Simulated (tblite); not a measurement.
Run report: C3H7NSi, energy and gradient calculation

C3H7NSi, computed with GFN1-xTB, R-SCC (tblite 0.8.0).

The geometry comes from this level: PBE0-D4/def2-TZVP.

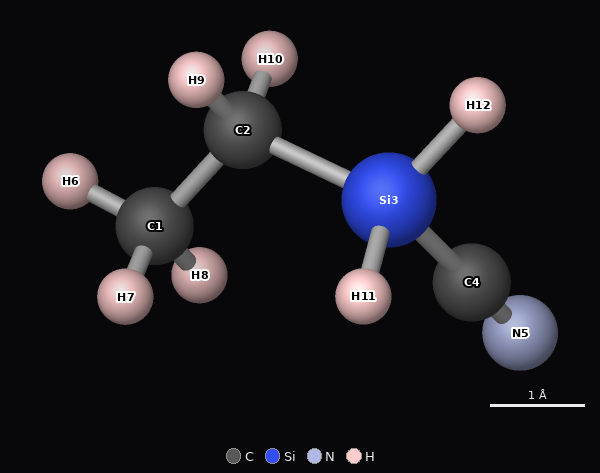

**Figure 1.** The structure (ball-and-stick view, seen at a tilt; atoms are numbered from 1 in the order of the input). Bond lengths as drawn: C–C 1.53 Å, C–H 1.09 to 1.10 Å, C–N 1.15 Å, C–Si 1.86 to 1.87 Å and H–Si 1.48 Å.

Input (calc.py):
```python
"""GFN1-xTB energy and gradient with ASE"""
import json
import numpy as np
from ase import Atoms
from ase.units import Bohr
from tblite.ase import TBLite
from ase.units import Debye

system = Atoms(["C", "C", "Si", "C", "N", "H", "H", "H", "H", "H", "H", "H"], positions=Bohr * np.array([
    [-1.782957, 1.259880, 1.929410],
    [0.983413, 0.655735, 1.380823],
    [1.424287, -1.770862, -1.138182],
    [-0.104691, -0.597342, -4.069147],
    [-1.080356, 0.190673, -5.848702],
    [-1.951898, 2.676797, 3.420404],
    [-2.816826, -0.418574, 2.544894],
    [-2.737457, 1.998007, 0.254546],
    [1.935835, -0.042330, 3.082143],
    [2.007078, 2.359890, 0.807102],
    [0.153824, -4.192546, -0.525911],
    [4.114690, -2.223452, -1.773319],
]))
start = system.get_positions()

system.calc = TBLite(method="GFN1-xTB", accuracy=0.1, verbosity=0)
print(f"E: {system.get_potential_energy():.6f} eV")
print(f"Dipole: {np.linalg.norm(system.get_dipole_moment()) / Debye:.4f} D")
print("Charges:", np.round(system.get_charges(), 4))
print("Forces (eV/angstrom):")
for a, F in zip(system, system.get_forces()):
    print(f"{a.symbol:<2} {F[0]:11.6f} {F[1]:11.6f} {F[2]:11.6f}")
json.dump(dict(energy=system.get_potential_energy(), forces=system.get_forces().tolist(), dipole=system.get_dipole_moment().tolist(), charges=system.get_charges().tolist(),
               symbols=system.get_chemical_symbols(), start=start.tolist(), final=system.positions.tolist()), open("results.json", "w"))
```

Run on 1 thread of Intel Xeon @ 2.50GHz (Skylake/Cascade Lake), 189 GiB of memory available, shared host.

Launch command:
```bash
python calc.py
```

What the program printed:
```
E: -411.538600 eV
Dipole: 3.6503 D
Charges: [-0.0622 -0.1394  0.249   0.1267 -0.2508  0.0287  0.0316  0.0351  0.053
  0.0545 -0.0638 -0.0626]
Forces (eV/angstrom):
C    -0.512771    0.256506    0.261760
C     0.409872   -0.258091   -0.153108
Si    0.245772   -1.010293   -0.606833
C     0.347951   -0.308460    0.599480
N    -0.372801    0.301669   -0.689761
H     0.048233    0.008446    0.011280
H     0.058602   -0.017383   -0.014935
H     0.048062   -0.006341   -0.013236
H    -0.037496    0.215600    0.340477
H    -0.011640    0.341062    0.204305
H     0.246531    0.398010   -0.098879
H    -0.470316    0.079274    0.159450
```

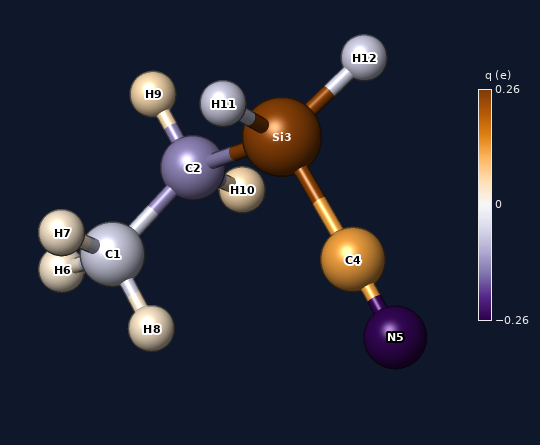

**Figure 2.** Mulliken charges, as the colour of each atom (ball-and-stick view, seen at a tilt; atoms are numbered from 1 in the order of the input). By element: C −0.14 to +0.13, Si +0.25, N −0.25 and H −0.06 to +0.05 e.

Key numbers:

| quantity | value |
| --- | --- |
| outcome | converged |
| total energy | −15.123765 hartree |
| largest force | 1.204 eV/Å |
| dipole moment | 3.65 D |
| peak memory | 0.067 GiB |

The tblite run behind this (12 atoms in its input) took 0.45 s on one thread of Intel Xeon at 2.5 GHz (Skylake/Cascade Lake). The machine was shared with other jobs.
